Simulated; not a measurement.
# Run report: AlN, single-point calculation

- system: AlN (4 atoms in the cell)
- method: DFT, PBE, plane waves, PAW, no spin polarisation

The structure was built on a prototype by a generator. Some settings of this run were made unusual or wrong on purpose. The geometry comes from this level: r2SCAN.

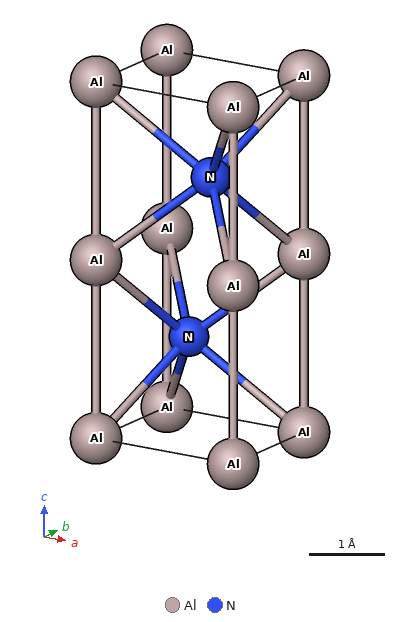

**Figure 1.** The input geometry (ball-and-stick view of the cell of the calculation, seen slightly off an axis). Near neighbours in the crystal (not all of them lie inside the picture): Al has 2 Al at 2.42 Å and 6 N at 2.03 Å; N has 6 Al at 2.03 Å.

### Input file
```yaml
crystal:
  lattice:
    - [2.8328531146, 0.0, 0.0]
    - [-1.4164265573, 2.4533227624, 0.0]
    - [0.0, 0.0, 4.8410108389]
  atoms:
    - { symbol: Al, position: [0.0, 0.0, 0.0] }
    - { symbol: Al, position: [0.0, 0.0, 0.5] }
    - { symbol: "N", position: [0.3333333333, 0.6666666667, 0.25] }
    - { symbol: "N", position: [0.6666666667, 0.3333333333, 0.75] }
kpoints:
  mp_grid: { grid: [12, 12, 6] }
hamiltonian:
  xc: pbe
scf:
  occupations: { method: fixed }
output:
  optics:
    e_range: [2, 6]
    de: 0.05
    sigma: 5
    scissors: 2.5
    scheme: fermi_dirac
    bands: auto
```

Run on 4 threads of AMD EPYC (Zen 3), 64 GiB of memory available, shared host.

Launch command:
```bash
dft run input.yaml --threads 4 --pin off --max-ram 3686MiB --backend cpu --events-out ev --progress --plain --runs-dir out
```

### The program's output
```
Engine: dft, x86_64-unknown-linux-gnu
Pseudopotentials: kind: paw
Pseudopotential: Al, paw, valence charge 3, recommended cutoff 420 eV (normal), Al.paw
Pseudopotential: N, paw, valence charge 5, recommended cutoff 420 eV (normal), N.paw
Functional definition: PBE
  parameter kappa = 0.804
  parameter beta = 0.06672455060314922
  exchange = pbe_x(kappa = kappa, mu = beta*pi^2/3)
  correlation = pbe_c(beta = beta)
Crystal: 4 atoms, lattice volume = 33.645 Å³
Basis set: ecut = 420 eV, 665 PW (Γ)
Bands: 12, of which v1, the nominal top of the filled ones, is band 8 counted from 1 (7 counted from 0)
Symmetry: 24 space group operations
Space group: P63/mmc (ITA 194), of the structure as read, at distance tolerance 3.2e-5 Å
k-points: 76 of 864
Non-local potential: Al, projectors of the file, l = 0: 2, l = 1: 2, l = 2: 1
Non-local potential: N, projectors of the file, l = 0: 2, l = 1: 2, l = 2: 1
PAW form: soft (Blöchl's): semilocal exchange-correlation on the pseudo side does not see the compensation charge
PAW one-centre angular grid: Al, 110 points (default); XC on 64 Gauss nodes
PAW one-centre angular grid: N, 110 points (default); XC on 64 Gauss nodes
Initial density: superposition of atomic densities (neutral atoms: chi_scale 0, normalization atom), corrected by the library's trained network
Initial wavefunctions: pseudopotential atomic-orbital guess
Functional: x = pbe(κ = 0.804, μ = 0.2195149727645171), c = pbe(β = 0.06672455060314922)
SCF iter   1: F=—  HF=-1847.181094 eV  |F-HF|=—  |Δ(HF+E_count)|=         —  Δρ=3.81e-3  dr2=4.05e-3  ethr=1.77e-3  ⟨swp⟩=5.1  Hψ=5123  notcnv=0  defer=135
preconditioner: auto → none  [insulator: Δε(μ)=4.881 eV  Ē_g=14.332 eV  n_scr=2 (ndim 8)  ℏωp=25.6 eV  f_vac=0.000  ε∞_Penn≈4.2]
SCF iter   2: F=—  HF=-1847.180323 eV  |F-HF|=—  |Δ(HF+E_count)|=   7.71e-4  Δρ=1.67e-3  dr2=4.92e-4  ethr=2.53e-5  ⟨swp⟩=2.7  Hψ=2196  notcnv=0  defer=150
SCF iter   3: F=—  HF=-1847.180273 eV  |F-HF|=—  |Δ(HF+E_count)|=   5.04e-5  Δρ=6.73e-4  dr2=4.79e-5  ethr=3.07e-6  ⟨swp⟩=2.0  Hψ=1447  notcnv=0  defer=144
SCF iter   4: F=—  HF=-1847.180315 eV  |F-HF|=—  |Δ(HF+E_count)|=   4.24e-5  Δρ=7.62e-5  dr2=5.18e-7  ethr=2.99e-7  ⟨swp⟩=2.0  Hψ=1520  notcnv=0  defer=71
SCF iter   5: F=—  HF=-1847.180317 eV  |F-HF|=—  |Δ(HF+E_count)|=   2.09e-6  Δρ=4.53e-6  dr2=2.07e-9  ethr=3.24e-9  ⟨swp⟩=2.9  Hψ=1635  notcnv=0  defer=27
SCF iter   6: F=—  HF=-1847.180317 eV  |F-HF|=—  |Δ(HF+E_count)|=   5.28e-9  Δρ=4.91e-7  dr2=2.38e-11  ethr=1.29e-11  ⟨swp⟩=2.2  Hψ=1460  notcnv=0  defer=27
SCF iter   7: F=-1847.180317 eV  HF=-1847.180317 eV  |F-HF|=6.82e-13  |Δ(HF+E_count)|=  1.86e-11  Δρ=1.39e-8  dr2=2.42e-14  ethr=1.00e-12  ⟨swp⟩=3.9  Hψ=3677  notcnv=0
SCF 1 converged in 7 iterations: F = -1847.180317 eV  dr2 = 2.42e-14
  greatest PAW one-centre occupation: 0.784 electrons in one spin orbital (limit 2), on the N atom at site 3 (counted from 0), in its partial waves of l = 0
NSCF: frozen V_eff on 76 k-points
Optics k sum: 0 of 76 k-points
Optics k sum: 4 of 76 k-points
Optics k sum: 8 of 76 k-points
Optics k sum: 12 of 76 k-points
Optics k sum: 16 of 76 k-points
Optics k sum: 19 of 76 k-points
Optics k sum: 23 of 76 k-points
Optics k sum: 27 of 76 k-points
Optics k sum: 31 of 76 k-points
Optics k sum: 35 of 76 k-points
Optics k sum: 38 of 76 k-points
Optics k sum: 42 of 76 k-points
Optics k sum: 46 of 76 k-points
Optics k sum: 50 of 76 k-points
Optics k sum: 54 of 76 k-points
Optics k sum: 57 of 76 k-points
Optics k sum: 61 of 76 k-points
Optics k sum: 65 of 76 k-points
Optics k sum: 69 of 76 k-points
Optics k sum: 73 of 76 k-points
Optics k sum: 76 of 76 k-points
output.optics: what the bands over the 73 summed would add to eps1, eps2 and the energy-loss function is held between a lower and an upper bound (2 Lanczos steps). eps1, eps2 and their loss function (loss_summed_bands) are given on every row as the summed bands alone make them. Along an axis, on a row where the two bounds hold the loss function to about 1 % of the greater of itself and 0.5 % of |1/eps|, its cell (loss_completed) is given, with the completed eps1 and eps2 that it is formed of (a cell that is left empty reads nan in the table and null in the record). The two bounds hold it so along every axis on all 81 rows up to 6.000 eV. Under auto the run first worked up to 33.289 eV and, since the loss function's greatest value, with its upper flank down to half of it, did not stand under that energy, then up to 39.650 eV. The run works to bound the rows up to 39.650 eV and no higher ones: a peak of the loss function over that energy may be left empty with no warning. To have the run work for it, set output.optics.bands.spectra_wanted_up_to to a higher energy. perfect_screening_sum, loss_f_sum_n_eff and, beside carriers, perfect_screening_limit are those of loss_summed_bands: over the bounded function the two sums would run over rows that are not all bounded, and lack what the bands left out lay past the top of the energy grid. Bounded is said of the bands left out alone, which are those that the basis at basis.ecutwfc holds: it says nothing of that cutoff, of the k-point mesh, of what the sum inside its cells errs by (eps2_relative_error), of the factors of all_electron_strengths, nor of how far the SCF is converged. The bands left out are taken at the k-points, and what their mean over the points' cells stands off that by is in neither bound: the run's estimate of it, which the test of a row counts in, is 0.00 % of |eps| at the most among the values given; where the mean stood off by over 0.5 % the points' spread read 0.1 to 3 times that
SCF converged after 7 iterations
Free energy (F): -1847.180317 eV
Harris-Foulkes:  -1847.180317 eV  (|F-HF|=6.82e-13)
Internal energy: -1847.180317 eV  (E = F + TS)
E sigma→0 (E₀):  -1847.180317 eV
Fermi energy:    11.045367 eV
--- Per-component energies (eV) ---
  E_band       = 73.461870
  E_kinetic    = 324.625437
  E_local      = -342.606381  (includes V_loc(G=0)·N_el)
  E_nonlocal   = 108.915105
  E_hartree    = 123.882114
  E_xc         = -206.059300
  E_vxc        = -219.346908  (∫ρ·V_xc dr)
  E_paw        = -1189.681556  (= ΣΔE_a)
  E_vpaw       = -45.889805  (= ΣTr[D̂ρ^β])
  E_aug_tail   = 0.000194  (compensation charges beyond the density's cutoff)
  E_ewald      = -666.255928
  E_smearing   = -0.000000  (= −TS)
  E_closure    = -0.000000  (closes the sum)
  Σ components = -1847.180317   (vs F -1847.180317, Δ=0.00e0)
--- Band table (eV; the first three rows and the last of 76) ---
  k-point 0: bands = ["-6.4532", "-3.5349", "2.4568", "10.1849", "10.1849", "10.4895", "11.0454", "11.0454", "16.2147", "17.4281", "19.9733", "23.5078"]
  k-point 1: bands = ["-6.3228", "-3.8655", "3.0065", "9.7186", "10.2394", "10.2394", "10.9850", "10.9850", "16.7027", "17.4843", "20.1009", "23.2034"]
  k-point 2: bands = ["-5.9404", "-4.5863", "4.3718", "8.0390", "10.3913", "10.3913", "10.8221", "10.8221", "17.4215", "17.6143", "20.5860", "22.4362"]
  k-point 75: bands = ["-2.3960", "-2.3960", "4.7599", "4.7599", "4.8838", "4.8838", "9.4257", "9.4257", "17.5786", "17.5786", "20.0135", "20.0135"]
```

### File optics_head.txt
```
# E[eV]	eps2_xx	eps2_yy	eps2_zz	eps2_xy	eps2_xz	eps2_yz	eps1_xx	eps1_yy	eps1_zz	eps1_xy	eps1_xz	eps1_yz	loss_summed_bands_xx	loss_summed_bands_yy	loss_summed_bands_zz	eps1_completed_xx	eps1_completed_yy	eps1_completed_zz	eps2_completed_xx	eps2_completed_yy	eps2_completed_zz	loss_completed_xx	loss_co
# format = dft-optics/6
# eps_inf(xx yy zz) = 4.577107 4.577107 4.721684
# eps_inf_bands = all
# eps_inf_summed_bands(xx yy zz) = 4.573047 4.573047 4.717734
# eps_inf_completed(xx yy zz) = 4.577107 4.577107 4.721684
# k_sum = mesh_cells
# eps2_relative_error = 0.0023
# eps_inf_relative_error = 0.0039
# f_sum_n_eff(xx yy zz) = 14.813842 14.813842 14.865664 of n_electrons = 16.000000
# f_sum_n_eff_momentum_only(xx yy zz) = 14.814169 14.814169 14.816265
# loss_f_sum_n_eff(xx yy zz) = 17.620369 17.620369 17.756203
# perfect_screening_sum(xx yy zz) = 0.781327 0.781327 0.788034
# perfect_screening_sum_on_rows(xx yy zz) = 0.781327 0.781327 0.788034
# the maxima of the summed bands' own loss function (the loss_summed_bands columns) are measured between the rows too: peak_sampling_summed_bands says what part of their heights the rows count for, and missed_extrema_summed_bands lists those of which they count for under four fifths, the half width
# peak_sampling_summed_bands_xx(least_part_sampled least_sampled_at_ev n_extrema n_missed) = none
# peak_sampling_summed_bands_yy(least_part_sampled least_sampled_at_ev n_extrema n_missed) = none
# peak_sampling_summed_bands_zz(least_part_sampled least_sampled_at_ev n_extrema n_missed) = none
# peak_sampling_completed and missed_extrema_completed say the same of the loss function that is bounded in the bands left out (the loss_completed columns), of its maxima between two points that are bounded alone
# peak_sampling_completed_xx(least_part_sampled least_sampled_at_ev n_extrema n_missed) = none
# peak_sampling_completed_yy(least_part_sampled least_sampled_at_ev n_extrema n_missed) = none
# peak_sampling_completed_zz(least_part_sampled least_sampled_at_ev n_extrema n_missed) = none
# n_bands = 73
# n_bands_set_by = photon_energy
# the loss_summed_bands columns' heights are not shown to be converged in n_bands (drawn for output.optics.bands)
# valid_up_to_ev = 26.879155
# least_direct_gap_ev = 5.169308e0 at k(fractional) = 0.000000 0.000000 0.000000, k_point = 0, channel = 0, bands = 7 8 (counted from 0)
# evaluated_top_ev = 197.700000
# all_electron_strengths = true
# band_completion = completed
# the eps1, eps2 and loss_summed_bands columns, and eps_inf_summed_bands or eps1_interband_at_0, are the summed bands' own on every row. eps_inf is eps_inf_completed where that is given along all three axes. loss_summed_bands is the loss function of that eps1 and eps2 (beside carriers the total's).
# response = whole
# tolerance = 0.01
# method = lanczos_chains
# lanczos_steps = 2
# chains_run = together
# ended_by = wanted_rows_settled
# boundable_up_to_ev = 41.879155
# wanted_up_to_ev = 39.650000
# the run works to bound the rows up to wanted_up_to_ev and no higher ones, so that a peak of the completed columns over that energy may read nan with no warning: a higher spectra_wanted_up_to under output.optics.bands (a deck at auto types it in the place of auto) has the run work for it too
# change_inside_cells = 0.0000 (estimated)
# the bands left out are taken at the k-points, and what their mean over the points' cells stands off that by is in neither bound: this much, as a part of |eps| at the most among the values given, which the test of a row counts in (under method = linear_solves it holds an estimate of how far a sum a
# bound_at_0(xx yy zz) = bounded bounded bounded
# rows_by_bound_xx(bounded bounds_too_wide limited_by_band_error limited_by_mesh_spread above_boundable_range not_finite) = 81 0 0 0 0 0
# rows_by_bound_yy(bounded bounds_too_wide limited_by_band_error limited_by_mesh_spread above_boundable_range not_finite) = 81 0 0 0 0 0
# rows_by_bound_zz(bounded bounds_too_wide limited_by_band_error limited_by_mesh_spread above_boundable_range not_finite) = 81 0 0 0 0 0
# bounded_ranges_ev_xx = 2.000000-6.000000
# bounded_ranges_ev_yy = 2.000000-6.000000
# bounded_ranges_ev_zz = 2.000000-6.000000
```

### What the run reported

```csv
quantity,value
outcome,converged
space group (tolerance 0.01 Å),P6₃/mmc (194)
electrons treated,16
free energy,−1847.1803 eV
Fermi energy,11.045 eV
gap on the k-point mesh,4.92 eV
wall time,15 s (CPU time 54 s)
peak memory,0.76 GiB
```

### Diagnosis

Some settings of this run were drawn to be unusual or wrong. It converged; results that depend on the unusual settings are not reference values.
